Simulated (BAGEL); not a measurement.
**RI-MP2/6-31G(d) (density fitting with qzvpp-jkfit, spherical functions) run of AlBF2H2O (SMILES O[B](F)[AlH][F])**

Aim: the energy change on altering one bond length of AlBF2H2O at RI-MP2/6-31G* (density fitting with qzvpp-jkfit, spherical functions), from 2 runs. 

The calculation is run with BAGEL 1.2.2.

## 1. The system as given

AlBF2H2O has 7 atoms, charge 0, and is taken as a singlet. As SMILES, `O[B](F)[AlH][F]`. Geometry: relaxed at PBE0-D4/def2-TZVP.

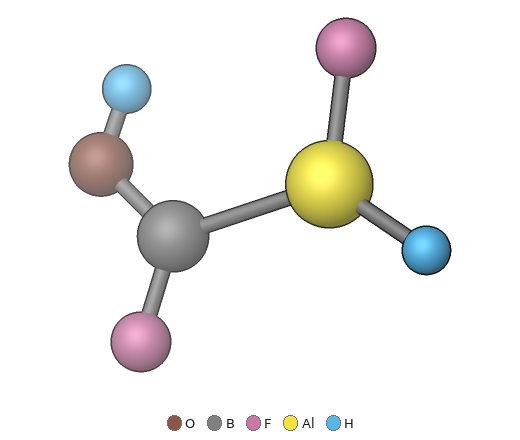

The structure, seen from a chosen angle (oxygen brown, boron grey, fluorine pink, aluminium yellow, hydrogen blue).

## 2. The energy at RI-MP2/6-31G(d) (density fitting with qzvpp-jkfit, spherical functions)

The input, job.json:

```json
{ "bagel": [

{
  "title": "molecule",
  "basis": "6-31gs.json",
  "df_basis": "qzvpp-jkfit",
  "angstrom": true,
  "geometry": [
    { "atom": "O", "xyz": [       0.462300,      -0.166500,       1.769000 ] },
    { "atom": "B", "xyz": [       0.511800,      -0.675600,       0.519100 ] },
    { "atom": "F", "xyz": [       1.170800,      -1.824800,       0.394500 ] },
    { "atom": "Al", "xyz": [      -0.411500,       0.301600,      -1.162100 ] },
    { "atom": "F", "xyz": [      -1.152700,       1.713100,      -0.697800 ] },
    { "atom": "H", "xyz": [      -0.019900,       0.662300,       1.825000 ] },
    { "atom": "H", "xyz": [      -0.499600,      -0.078200,      -2.693300 ] }
  ]
},

{
  "title": "hf"
},

{
  "title": "mp2",
  "ncore": 9
}

]}
```

The basis set 6-31G* is read from a file made from the Basis Set Exchange's data (not shown).

Command:

```console
BAGEL_NUM_THREADS=1 BAGEL job.json > job.out
```

The program printed:

```text
* using 1 threads per process

  ===============================================================
  ===============================================================

  *** Geometry ***

  { "atom" : "O", "xyz" : [      0.873620,     -0.314639,      3.342926 ] },
  { "atom" : "B", "xyz" : [      0.967162,     -1.276699,      0.980957 ] },
  { "atom" : "F", "xyz" : [      2.212491,     -3.448372,      0.745497 ] },
  { "atom" : "Al", "xyz" : [     -0.777622,      0.569941,     -2.196051 ] },
  { "atom" : "F", "xyz" : [     -2.178287,      3.237290,     -1.318651 ] },
  { "atom" : "H", "xyz" : [     -0.037606,      1.251566,      3.448750 ] },
  { "atom" : "H", "xyz" : [     -0.944107,     -0.147777,     -5.089599 ] },

  Number of auxiliary basis functions:      470

  Since a DF basis is specified, we compute 2- and 3-index integrals:
    o Being stored without compression. Storage requirement is 0.023 GB

  Number of basis functions:       78
  Number of electrons      :       46

    * METHOD: MOLECULE                             0.21

  *** RHF ***

  === Nuclear Repulsion ===
   190.1045297154

      * DIIS with orbital gradients will be used.

  === RHF iteration (6-31gs.json) ===
      0       -541.31820357          0.02690506           0.05
      1       -541.52818420          0.01795251           0.05
      2       -541.65498698          0.00150152           0.05
      3       -541.65663235          0.00038357           0.05
      4       -541.65670852          0.00011194           0.05
      5       -541.65671634          0.00003024           0.05
      6       -541.65671696          0.00000855           0.05
      7       -541.65671703          0.00000177           0.05
      8       -541.65671704          0.00000087           0.05
      9       -541.65671704          0.00000028           0.05
     10       -541.65671704          0.00000009           0.05
     11       -541.65671704          0.00000004           0.05
     12       -541.65671704          0.00000001           0.05
    * SCF iteration converged.

    * Permanent dipole moment:
           (    0.197898,    -0.250150,     0.229566) a.u.

    * METHOD: HF                                   0.81

  *** RHF ***

  === Nuclear Repulsion ===
   190.1045297154

      * DIIS with orbital gradients will be used.

  === RHF iteration (6-31gs.json) ===
      0       -541.65671704          0.00000000           0.05
    * SCF iteration converged.

    * Permanent dipole moment:
           (    0.197898,    -0.250150,     0.229566) a.u.

  === DF-MP2 calculation ===

    * freezing 9 orbitals
    * 3-index integral transformation done
    * assembly done

      MP2 correlation energy:   -0.6417994866      0.03

      MP2 total energy:       -542.2985165238

    * METHOD: MP2                                  0.15

  ===============================================================
```

Wall time 1.4 s (1 thread of Intel Xeon Platinum 8488C (Sapphire Rapids), shared host); peak memory 0.11 GiB.

## 3. The distorted shape

The input, input.json:

```json
{ "bagel" : [

{
  "title" : "molecule",
  "basis" : "6-31gs.json",
  "df_basis" : "qzvpp-jkfit",
  "angstrom" : "true",
  "geometry" : [
    { "atom" : "O", "xyz" : [    0.532780,    0.137339,    2.993956 ] },
    { "atom" : "B", "xyz" : [    0.582280,   -0.371761,    1.744056 ] },
    { "atom" : "F", "xyz" : [    1.241280,   -1.520961,    1.619456 ] },
    { "atom" : "Al", "xyz" : [   -0.341020,    0.605439,    0.062856 ] },
    { "atom" : "F", "xyz" : [   -1.082220,    2.016939,    0.527156 ] },
    { "atom" : "H", "xyz" : [    0.050580,    0.966139,    3.049956 ] },
    { "atom" : "H", "xyz" : [   -0.499600,   -0.078200,   -2.693300 ] }
  ]
},
{ "title" : "hf" },
{ "title" : "mp2", "ncore" : 9 }

]}
```

The basis set 6-31G* is read from a file made from the Basis Set Exchange's data (not shown).

Command:

```console
BAGEL_NUM_THREADS=1 BAGEL input.json > input.out
```

The program printed:

```text
* using 1 threads per process

  ===============================================================
  ===============================================================

  *** Geometry ***

  { "atom" : "O", "xyz" : [      1.006808,      0.259533,      5.657757 ] },
  { "atom" : "B", "xyz" : [      1.100350,     -0.702526,      3.295788 ] },
  { "atom" : "F", "xyz" : [      2.345679,     -2.874200,      3.060328 ] },
  { "atom" : "Al", "xyz" : [     -0.644434,      1.144114,      0.118781 ] },
  { "atom" : "F", "xyz" : [     -2.045099,      3.811462,      0.996180 ] },
  { "atom" : "H", "xyz" : [      0.095582,      1.825738,      5.763582 ] },
  { "atom" : "H", "xyz" : [     -0.944107,     -0.147777,     -5.089599 ] },

  Number of auxiliary basis functions:      470

  Since a DF basis is specified, we compute 2- and 3-index integrals:
    o Being stored without compression. Storage requirement is 0.023 GB

  Number of basis functions:       78
  Number of electrons      :       46

    * METHOD: MOLECULE                             0.21

  *** RHF ***

  === Nuclear Repulsion ===
   187.0174639646

      * DIIS with orbital gradients will be used.

  === RHF iteration (6-31gs.json) ===
      0       -541.18695567          0.02699892           0.05
      1       -541.39305643          0.01861658           0.05
      2       -541.52785312          0.00150647           0.05
      3       -541.52991354          0.00042124           0.05
      4       -541.53002571          0.00013945           0.05
      5       -541.53004123          0.00003413           0.05
      6       -541.53004241          0.00001067           0.05
      7       -541.53004253          0.00000241           0.05
      8       -541.53004254          0.00000099           0.05
      9       -541.53004254          0.00000040           0.05
     10       -541.53004254          0.00000011           0.05
     11       -541.53004254          0.00000005           0.05
     12       -541.53004254          0.00000001           0.05
     13       -541.53004254          0.00000001           0.05
    * SCF iteration converged.

    * Permanent dipole moment:
           (    0.072879,    -0.442857,    -0.939754) a.u.

    * METHOD: HF                                   0.86

  *** RHF ***

  === Nuclear Repulsion ===
   187.0174639646

      * DIIS with orbital gradients will be used.

  === RHF iteration (6-31gs.json) ===
      0       -541.53004254          0.00000000           0.05
    * SCF iteration converged.

    * Permanent dipole moment:
           (    0.072879,    -0.442857,    -0.939753) a.u.

  === DF-MP2 calculation ===

    * freezing 9 orbitals
    * 3-index integral transformation done
    * assembly done

      MP2 correlation energy:   -0.6557331114      0.03

      MP2 total energy:       -542.1857756505

    * METHOD: MP2                                  0.15

  ===============================================================
```

Wall time 1.4 s (1 thread of Intel Xeon Platinum 8488C (Sapphire Rapids), shared host); peak memory 0.11 GiB.

## 4. Results

Level: RI-MP2/6-31G* (density fitting with qzvpp-jkfit, spherical functions), 9 core orbitals frozen.

| quantity | value |
| --- | --- |
| first shape: total energy | -542.29852 Eh |
| first shape: correlation energy (9 core orbitals frozen) | -641.8 mEh |
| distorted shape: total energy | -542.18578 Eh |
| distorted shape: correlation energy (9 core orbitals frozen) | -655.7 mEh |
| energy change with the Al4–H7 bond stretched from 1.580 to 2.844 Å | 3.068 eV |

**Reading.** One bond (distorted shape) is far stretched, which a spin-restricted single reference describes badly; perturbation theory on it can break down and give far too much correlation. With the Al4–H7 bond stretched from 1.580 to 2.844 Å the energy rises by 3.07 eV (296 kJ/mol). The first shape isn't relaxed at this level, so the change isn't measured from a minimum. A restricted reference can't describe the breaking bond well at this length.
